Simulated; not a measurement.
# What InAs (model cell, started as layered BN type) distorts into, part 2 of 2

Aim: this structure of InAs (model cell, started as layered BN type) is to be tested for unstable modes, and one is followed downhill.

DFT r2SCAN, scalar-relativistic, plane waves, PAW; PAW set soft_1.

So far. Step 4 (The mode frozen in, largest atomic shift 0.22 Å): The run ends at a pressure of 1.16 GPa, with forces up to 0.18 eV/Å. Step 5 (Energy along the mode, all amplitudes (two of the runs …): The lowest of the steps tried is at 0.22 Å, 47.5 meV/atom below the parent; the bottom of the well need not coincide with a step.

The structure was built from a prototype and need not be the compound's stable phase.

## 6. Relaxation from the frozen mode

Starting from the lowest point found, all atoms and the cell are let go, so that strain and other modes of the same symmetry can join in.

input.yaml reads:

```yaml
crystal:
  lattice:
    - [4.5991165228, 0.0, 0.0]
    - [-2.2995582614, 3.9829517437, 0.0]
    - [0.0, 0.0, 6.0160170848]
  atoms:
    - { symbol: In, position: [0.3333333333, 0.6666666667, 0.2261377904] }
    - { symbol: In, position: [0.6666666667, 0.3333333333, 0.7261377904] }
    - { symbol: As, position: [0.6666666667, 0.3333333333, 0.2865690451] }
    - { symbol: As, position: [0.3333333333, 0.6666666667, 0.7865690451] }
kpoints:
  mp_grid: { grid: [12, 12, 6] }
hamiltonian:
  xc: r2scan
  pseudopotentials: { kind: paw, paw: { folder: soft_1 } }
scf:
  occupations: { method: methfessel_paxton, width: 0.2 }
output:
  forces: true
  stress: true
  eigenvalues: true
relax:
  adjacent_minimum: "off"
  f_tol: 0.002
  max_steps: 120
  cell: { stress_tol: 0.03 }
```

Started as:

```sh
dft run input.yaml --threads 4 --pin off --max-ram 10240MiB --backend cpu --events-out ev --progress --plain --runs-dir out
```

Numbers of over 12 decimals in the logs are rounded to 6 here.

Log:

```text
[...]
Crystal: 4 atoms, lattice volume = 110.202 Å³
Basis set: ecut = 500 eV, 2787 PW (Γ), exchange–correlation on 144×144×180 points (64 copies of the dense FFT grid, shifted against one another)
Bands: 34, of which v1, the nominal top of the filled ones, is band 28 counted from 1 (27 counted from 0)
Symmetry: 12 space group operations
[...]
k-points: 76 of 864 (time reversal used)
[...]
SCF iter   7: F=-20953.609079 eV  HF=-20953.609079 eV  |F-HF|=6.96e-8  |Δ(HF+E_count)|=   1.17e-6  S|Δr|=    0.00e0  Δρ=8.19e-6  dr2=6.89e-8  dr2_τ=1.26e-9  ethr=1.79e-10  ⟨swp⟩=6.1  Hψ=13375  notcnv=0
SCF 1 converged in 7 iterations: F = -20953.609079 eV  dr2 = 6.89e-8
[...]
relax step   1: F+E_penalty+E_count = -20953.60907870 eV  Δ(F+E_penalty+E_count) = +0.000e0 eV  max|allowed force component| = 1.751e-1 eV/Å  Δτ_max = 0.0000 Å  P = +1.165 GPa  Ω = 110.202 Å³  (7 SCF iters, dr2 threshold 1.00e-7 eV, accepted)
Crystal: 4 atoms, lattice volume = 112.879 Å³
Basis set: ecut = 500 eV, 2861 PW (Γ), exchange–correlation on 144×144×180 points (64 copies of the dense FFT grid, shifted against one another)
[...]
SCF iter   8: F=-20953.935814 eV  HF=-20953.935814 eV  |F-HF|=3.27e-8  |Δ(HF+E_count)|=   3.63e-7  S|Δr|=    0.00e0  Δρ=9.50e-6  dr2=1.47e-7  dr2_τ=1.32e-9  ethr=7.14e-10  ⟨swp⟩=5.3  Hψ=10688  notcnv=0
SCF 2 converged in 8 iterations: F = -20953.935814 eV  dr2 = 1.47e-7
relax step   2: F+E_penalty+E_count = -20953.93581422 eV  Δ(F+E_penalty+E_count) = -3.267e-1 eV  max|allowed force component| = 4.054e-1 eV/Å  Δτ_max = 0.0513 Å  P = +0.072 GPa  Ω = 112.879 Å³  energy of the carried Pulay correction = -1.861e-4 eV  (8 SCF iters, dr2 threshold 4.00e-7 eV, accepted)
Crystal: 4 atoms, lattice volume = 113.112 Å³
Basis set: ecut = 500 eV, 2863 PW (Γ), exchange–correlation on 144×144×180 points (64 copies of the dense FFT grid, shifted against one another)
[...]
SCF iter   8: F=-20954.274877 eV  HF=-20954.274877 eV  |F-HF|=2.67e-7  |Δ(HF+E_count)|=   1.70e-6  S|Δr|=    0.00e0  Δρ=1.53e-5  dr2=2.84e-7  dr2_τ=4.04e-9  ethr=7.14e-10  ⟨swp⟩=7.0  Hψ=12971  notcnv=0
SCF 3 converged in 8 iterations: F = -20954.274877 eV  dr2 = 2.84e-7
relax step   3: F+E_penalty+E_count = -20954.27487740 eV  Δ(F+E_penalty+E_count) = -3.391e-1 eV  max|allowed force component| = 1.109e-1 eV/Å  Δτ_max = 0.0932 Å  P = +0.589 GPa  Ω = 113.112 Å³  energy of the carried Pulay correction = -2.021e-4 eV  (8 SCF iters, dr2 threshold 4.00e-7 eV, accepted)
[...]
relax step   4: F+E_penalty+E_count = -20954.44220679 eV  Δ(F+E_penalty+E_count) = -1.673e-1 eV  max|allowed force component| = 8.627e-2 eV/Å  Δτ_max = 0.0382 Å  P = +0.365 GPa  Ω = 113.334 Å³  energy of the carried Pulay correction = -2.173e-4 eV  (8 SCF iters, dr2 threshold 4.00e-7 eV, accepted)
[...]
relax step   5: F+E_penalty+E_count = -20954.46739105 eV  Δ(F+E_penalty+E_count) = -2.518e-2 eV  max|allowed force component| = 4.171e-3 eV/Å  Δτ_max = 0.0122 Å  P = +0.046 GPa  Ω = 113.857 Å³  energy of the carried Pulay correction = -2.530e-4 eV  (7 SCF iters, dr2 threshold 4.00e-7 eV, accepted)
[...]
relax step   6: F+E_penalty+E_count = -20954.46756307 eV  Δ(F+E_penalty+E_count) = -1.720e-4 eV  max|allowed force component| = 1.658e-3 eV/Å  Δτ_max = 0.0014 Å  P = -0.005 GPa  Ω = 113.953 Å³  energy of the carried Pulay correction = -2.595e-4 eV  (4 SCF iters, dr2 threshold 1.21e-7 eV, accepted)
Basis set: ecut = 500 eV, 2875 PW (Γ), exchange–correlation on 128×128×216 points (64 copies of the dense FFT grid, shifted against one another)
[...]
SCF iter   7: F=-20954.468833 eV  HF=-20954.468833 eV  |F-HF|=1.09e-11  |Δ(HF+E_count)|=  8.37e-11  S|Δr|=    0.00e0  Δρ=6.26e-8  dr2=6.53e-12  dr2_τ=1.50e-13  ethr=1.00e-12  ⟨swp⟩=5.9  Hψ=10881  notcnv=0
SCF 7 converged in 7 iterations: F = -20954.468833 eV  dr2 = 6.53e-12
relax step   7: F+E_penalty+E_count = -20954.46883267 eV  Δ(F+E_penalty+E_count) = -1.270e-3 eV  max|allowed force component| = 1.780e-3 eV/Å  Δτ_max = 0.0000 Å  P = +0.000 GPa  Ω = 113.953 Å³  stress off target by 6.61e-3 GPa  SCF on the basis re-selected at this cell (its energy is not comparable with the rows above)  (7 SCF iters)
basis re-selected at this cell: Δ(F+E_penalty+E_count) = -1.270e-3 eV, ΔP = +0.005 GPa vs the last step (what re-selecting the basis moved, of the pressure what is left beyond the Pulay correction that the steps carried, after the strain that the cell walked since its last selection, with what the two solves' SCF thresholds leave and, on support functions, any second-order correction that the steps lacked; it is no measure of the basis error at this ecutwfc). The dense FFT grid was sized anew with the basis: this SCF ran on 32×32×54 points, the steps before it on 36×36×45, so part of this shift can come from that change (see relax.cell in the input reference). [rest of the remark cut]
SCF converged after 7 iterations
[...]
Free energy (F): -20954.468833 eV
[...]
Internal energy: -20954.469838 eV  (E = F + TS)
E sigma→0 (E₀):  -20954.469084 eV
Entropy (-TS):   0.001006 eV (0.251 meV/atom)
Fermi energy:    7.138990 eV
Step filling:    the computed levels leave a gap of 0.1337 eV = 0.7 smearing widths at the electron count; against every level under it full and every level over it empty, smearing changes F+E_penalty+E_count by +0.373 meV and its σ→0 estimate by +0.122 meV
[...]
--- Forces (eV/Å), atoms counted from 1 ---
  atom   1  In     0.00000000    -0.00000000     0.00177986
  atom   2  In     0.00000000     0.00000000     0.00177986
  atom   3  As    -0.00000000     0.00000000    -0.00178058
  atom   4  As    -0.00000000    -0.00000000    -0.00178058
  max |Σ_I F_I| component: 1.44e-6 eV/Å
--- Stress (GPa, compression-positive) ---
       -0.002849       0.000000       0.000000
        0.000000      -0.002849       0.000000
       -0.000000       0.000000       0.006610
  P = ⅓ Tr σ = 0.0003 GPa (0.003 kbar)
--- Band table (eV; the first three rows and the last of 76) ---
  k-point 0: bands = [... 24 lower, 6.0657, 6.9710, 7.0999, 7.0999, 7.2336, 8.1341, 11.2016, 11.2016, ... 2 higher]
  k-point 1: bands = [... 24 lower, 6.1232, 6.1232, 7.0144, 7.0144, 8.2036, 8.2062, 11.2824, 11.2824, ... 2 higher]
  k-point 2: bands = [... 24 lower, 6.2869, 6.2869, 6.7965, 6.7965, 8.4104, 8.7689, 11.5108, 11.5108, ... 2 higher]
  k-point 75: bands = [... 24 lower, 3.9184, 3.9184, 5.6225, 5.6225, 9.5615, 9.5615, 11.9823, 11.9823, ... 2 higher]
--- Relaxed structure (6 steps of the walk, 6 accepted, 1 SCFs on fresh bases) ---
  F+E_penalty+E_count = -20954.46883267 eV   max|allowed force component| = 1.780e-3 eV/Å   (the final SCF, on the basis selected at the relaxed cell)
  cell:  # Å, volume = 113.9532 Å³
    - [4.309724, 0, 0]
    - [-2.154862, 3.732331, 8.44959605621046e-18]
    - [0, 1.2762623678322088e-17, 7.084298]
  atoms:
    - { symbol: In, position: [0.333333, 0.666667, 0.193500] }
    - { symbol: In, position: [0.666667, 0.333333, 0.693500] }
    - { symbol: As, position: [0.666667, 0.333333, 0.319207] }
    - { symbol: As, position: [0.333333, 0.666667, 0.819207] }
```

The job ended after 73 s (4 threads of Intel Xeon Platinum 8375C at 2.90GHz (Ice Lake), shared host; peak memory 1 GiB).

Step by step:

```tsv
step	energy less that of the first step (eV)	largest force component (eV/Å)	pressure (GPa)	volume (Å³)
1	0.0000	0.1751	1.16	110.20
2	-0.3267	0.4054	0.07	112.88
3	-0.6658	0.1109	0.59	113.11
4	-0.8331	0.0863	0.37	113.33
5	-0.8583	0.0042	0.05	113.86
6	-0.8585	0.0017	-0.01	113.95
7*	-0.8598	0.0018	0.00	113.95
```

Relaxation steps marked * repeat the geometry before them on a plane-wave basis chosen anew for their cell, so energy and pressure can jump there.

The run keeps the 12 symmetry operations that it works with, so distortions that break them were not tested.

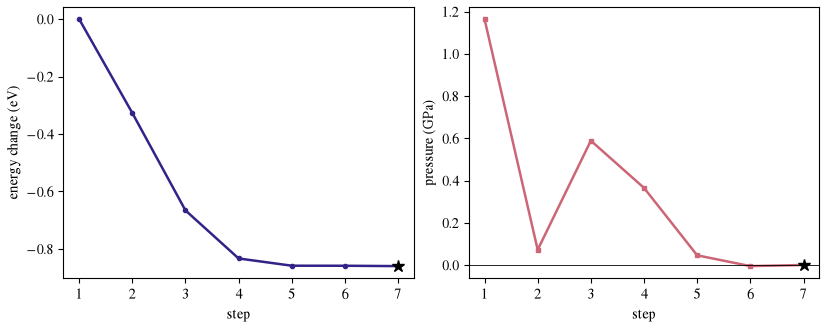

Energy and pressure along the relaxation. Stars mark steps on a basis chosen anew.

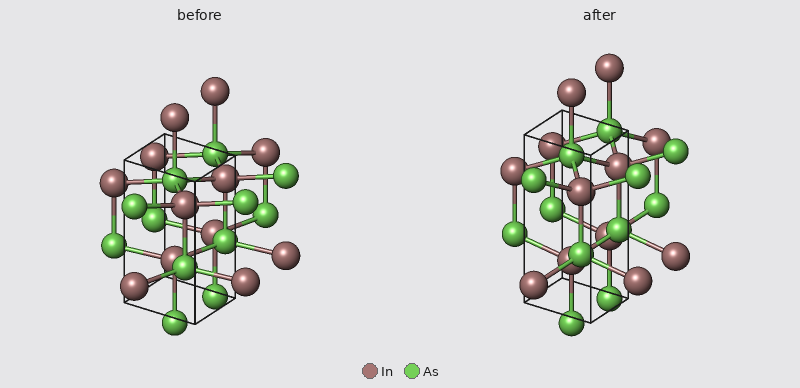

Before and after, at one scale.

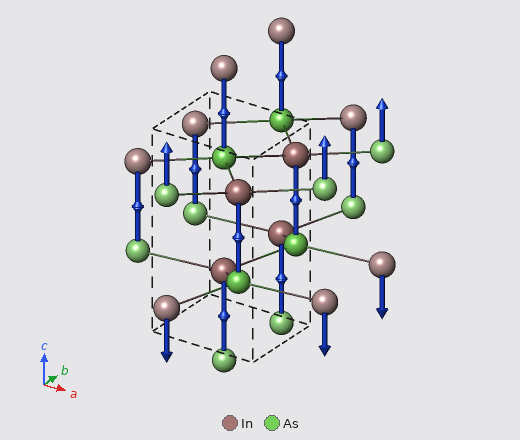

Displacements in the relaxation, exaggerated, measured against the changing cell; the longest in the cell stands for 0.23 Å. 1×2×1 cells are drawn. Some periodic images of atoms are drawn too.

```tsv
cell as run	before	after	change
a (Å)	4.599	4.310	-6.3 %
b (Å)	4.599	4.310	-6.3 %
c (Å)	6.016	7.084	+17.8 %
volume (Å³/atom)	27.55	28.49	+3.4 %
```

The atoms that moved most (Å, as changes of fractional coordinates times the final cell):

```tsv
atom	dx	dy	dz	length
As4	0.000	0.000	0.231	0.231
In2	0.000	0.000	-0.231	0.231
In1	0.000	0.000	-0.231	0.231
As3	0.000	0.000	0.231	0.231
```

Numbers from this step:

| Property | Result |
| --- | --- |
| pressure | 3.04e-4 GPa |
| volume per atom | 28.49 Å³ |
| gap on the k-mesh | 0.1337 eV |

The distorted start has space group P6_3mc; the relaxation ends in P6_3mc.

## 7. The new phase in its own primitive cell

The relaxed structure is symmetrised, reduced to its primitive cell and relaxed tightly, as its phonons need.

input.yaml, the sections that differ from step 6:

```yaml
crystal:
  lattice:
    - [4.3097244667, 0.0, 0.0]
    - [-2.1548622334, 3.7323308715, 0.0]
    - [0.0, 0.0, 7.0842983109]
  atoms:
    - { symbol: In, position: [0.3333333333, 0.6666666667, 0.1935001365] }
    - { symbol: In, position: [0.6666666667, 0.3333333333, 0.6935001365] }
    - { symbol: As, position: [0.6666666667, 0.3333333333, 0.319206699] }
    - { symbol: As, position: [0.3333333333, 0.6666666667, 0.819206699] }
kpoints:
  mp_grid: { grid: [9, 9, 6] }
relax:
  adjacent_minimum: "off"
  f_tol: 0.001
  max_steps: 60
  cell: { stress_tol: 0.01 }
# hamiltonian, scf, output: as in step 6
```

Log:

```text
[...]
Crystal: 4 atoms, lattice volume = 113.953 Å³
Basis set: ecut = 500 eV, 2875 PW (Γ), exchange–correlation on 128×128×216 points (64 copies of the dense FFT grid, shifted against one another)
Bands: 34, of which v1, the nominal top of the filled ones, is band 28 counted from 1 (27 counted from 0)
Symmetry: 12 space group operations
[...]
--- Relaxed structure (3 steps of the walk, 3 accepted, 1 SCFs on fresh bases) ---
[...]
cell:  # Å, volume = 113.9493 Å³
    - [4.309776, 2.886786967190409e-11, 0]
    - [-2.154888, 3.732376, 0]
    - [0.0, 0, 7.083887]
  atoms:
    - { symbol: In, position: [0.333333, 0.666667, 0.193525] }
    - { symbol: In, position: [0.666667, 0.333333, 0.693525] }
    - { symbol: As, position: [0.666667, 0.333333, 0.319181] }
    - { symbol: As, position: [0.333333, 0.666667, 0.819181] }
[key lines of the parts left out:]
SCF converged after 4 iterations
Free energy (F): -20954.467532 eV
Fermi energy:    7.142512 eV
P = ⅓ Tr σ = 0.0000 GPa (0.000 kbar)
```

It took 25 s on 4 threads; peak memory 0.96 GiB; 95 s of CPU time.

Little changed from the start: no atom moved by 0.005 Å and no cell edge by 0.1 %.

Numbers from this step:

```
pressure           : 4.20e-6 GPa
gap on the k-mesh  : 0.1344 eV
direct gap on mesh : 0.1344 eV
```

The largest force component left is 0.0068 meV/Å and the pressure is 0.000 GPa, within the tolerances set. The cell now holds 28.49 Å³/atom.

## 8. Modes of the new phase, k-mesh 9×9×6

A relaxed structure may still be a saddle point, so its zone-centre modes are computed. No field response is asked.

input.yaml, the sections that differ from step 7:

```yaml
crystal:
  lattice:
    - [4.3097762043, 0.0, 0.0]
    - [-2.1548881022, 3.7323756776, 0.0]
    - [0.0, 0.0, 7.083887208]
  atoms:
    - { symbol: In, position: [0.3333333333, 0.6666666667, 0.1935253651] }
    - { symbol: In, position: [0.6666666667, 0.3333333333, 0.6935253651] }
    - { symbol: As, position: [0.6666666667, 0.3333333333, 0.3191814704] }
    - { symbol: As, position: [0.3333333333, 0.6666666667, 0.8191814704] }
output:
  eigenvalues: true
phonons:
  method: dfpt
# kpoints, hamiltonian, scf: as in step 7
# relax: removed
```

Log:

```text
[...]
Crystal: 4 atoms, lattice volume = 113.949 Å³
Basis set: ecut = 500 eV, 2875 PW (Γ), exchange–correlation on 160×160×270 points (125 copies of the dense FFT grid, shifted against one another)
Bands: 34, of which v1, the nominal top of the filled ones, is band 28 counted from 1 (27 counted from 0)
Symmetry: 12 space group operations
k-points: 140 of 486 (irreducible under 2 space group operations, time reversal used)
[...]
SCF iter  13: F=-20954.467533 eV  HF=-20954.467533 eV  |F-HF|=7.28e-12  |Δ(HF+E_count)|=  6.91e-11  S|Δr|=    0.00e0  Δρ=7.83e-8  dr2=6.95e-12  dr2_τ=7.61e-14  ethr=1.00e-12  ⟨swp⟩=4.0  Hψ=22959  notcnv=0
[...]
SCF 1 converged in 13 iterations: F = -20954.467533 eV  dr2 = 6.95e-12
[...]
SCF converged after 13 iterations
[...]
Free energy (F): -20954.467533 eV
[...]
Internal energy: -20954.468526 eV  (E = F + TS)
E sigma→0 (E₀):  -20954.467781 eV
Entropy (-TS):   0.000993 eV (0.248 meV/atom)
Fermi energy:    7.142512 eV
[...]
--- Band table (eV; the first three rows and the last of 140) ---
  k-point 0: bands = [... 24 lower, 6.0660, 6.9725, 7.1003, 7.1003, 7.2346, 8.1335, 11.2021, 11.2021, ... 2 higher]
  k-point 1: bands = [... 24 lower, 6.1236, 6.1236, 7.0148, 7.0148, 8.2046, 8.2056, 11.2827, 11.2827, ... 2 higher]
  k-point 2: bands = [... 24 lower, 6.2873, 6.2873, 6.7969, 6.7969, 8.4100, 8.7694, 11.5111, 11.5111, ... 2 higher]
  k-point 139: bands = [... 24 lower, 4.6502, 4.6502, 5.3777, 5.3777, 9.7918, 9.7918, 11.6632, 11.6632, ... 2 higher]
[...]
ASR residual: 1.179e-4 → 0.000e0 eV/Å²; symmetrization residual: 7.126e-5 eV/Å²
  ASR residual per site (eV/Å²): 1.18e-4 1.18e-4 6.89e-5 6.89e-5
[...]
non-analytic LO–TO correction: not included (Born effective charges unavailable; polar crystals: no LO–TO splitting at Γ)
```

Elapsed: 3.8 min, on 4 threads; peak memory 3.7 GiB.

Numbers from this step:

```yaml
sum_rule_residual_before_enforcement: 1.18e-4 eV/Å²
point_group: 6mm
highest_optical_mode_at_the_zone_centre_no_lo_to_term: 211.8 cm⁻¹
lowest_optical_zone_centre_mode: 42.03 cm⁻¹
```

Patterns of degenerate modes are one choice out of their space. The modes at Γ (shares of kinetic energy by element, %):

```tsv
mode	frequency (cm⁻¹)	symmetry	In %	As %
1	0.0	acoustic	61	39
2	0.0	acoustic	61	39
3	0.0	acoustic	61	39
4	42.0	E2	64	36
5	42.0	E2	64	36
6	151.4	B1	89	11
7	205.1	B1	11	89
8	206.0	E2	36	64
9	206.0	E2	36	64
10	208.6	A1	39	61
11	211.8	E1	39	61
12	211.8	E1	39	61
```

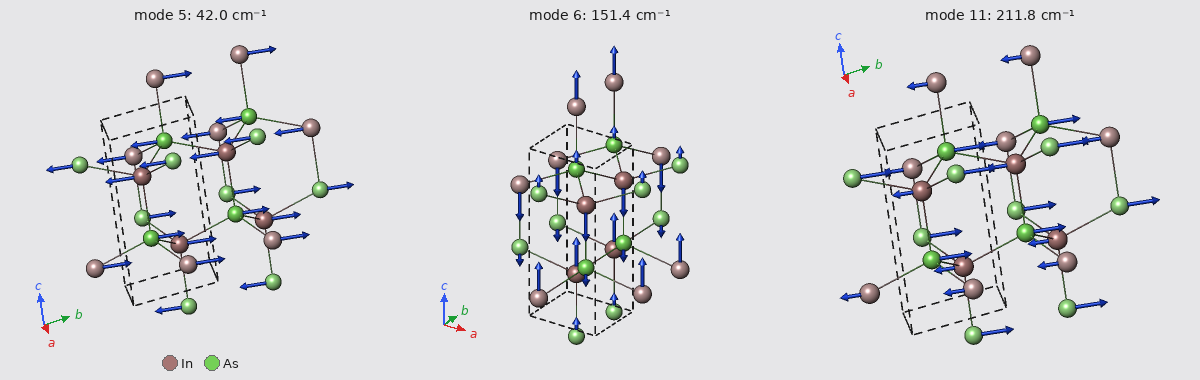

Displacement patterns of modes 5, 6 and 11 at Γ; arrows are exaggerated. 1×2×1 cells are drawn. Some periodic images of atoms are drawn too.

Before it was imposed, the acoustic sum rule was missed by 1.2e-4 eV/Å². Small misses are needed for a sound result but don't prove that mesh and cutoff are converged. The lowest optical mode is real, 42.0 cm⁻¹.

## 9. What came out

```
unstable mode of the parent                                                      : q = (0, 0, 0), 121i cm⁻¹
depth at the lowest point sampled                                                : 47.5 meV/atom
largest atomic shift at that point                                               : 0.22 Å
space group reached (within 0.01 Å)                                              : P6_3mc
energy gained over the parent (first relaxation, on the mesh of the frozen mode) : 262 meV/atom
volume per atom, phase reached                                                   : 28.5 Å³
gap on the k-mesh, phase reached                                                 : 0.134 eV
lowest optical zone-centre mode, phase reached                                   : 42.0 cm⁻¹
highest optical mode at the zone centre (no LO-TO term), phase reached           : 212 cm⁻¹
```

Along this mode the structure falls into P6_3mc, 262 meV/atom below the parent. At the parent's cell the well is 47.47 meV/atom deep on the steps tried, with its lowest point at a shift of 0.22 Å. Relaxing atoms and cell changes the gain by +214.94 meV/atom against the lowest step (energies at zero smearing). Most of the total comes from this relaxation. The new phase has no imaginary mode at the zone centre of its cell; other wavevectors were not checked. Of the 2 patterns followed to their end from this parent, this one reaches the lowest energy. Each path keeps the symmetry of its pattern, so a lower phase may lie along a pattern not tried. The q mesh is too sparse to interpolate, so only the solved wavevectors are given. Where the functional closes the gap at Γ, the partly filled states at that one point of a Γ-centred mesh soften the zone-centre modes by up to a few per cent. With no gap, or one that is small against the smearing, the frequencies hang on the k mesh and the smearing, most of all near Kohn anomalies. A phonon run warned that its eigensolver left some bands unconverged in a pass. The starting cell was built on a prototype and not taken from a measurement, so the phase need not exist.

[Logs are printed without paths, hosts, clocks, repeated set-up lines and the standing remarks that a program may print on its own settings, such as how far it seeks lower states.]

[Hosts, paths, dates, database ids (printed as entryN), source tags and the programs' standing remarks are cut or masked in the printed files.]
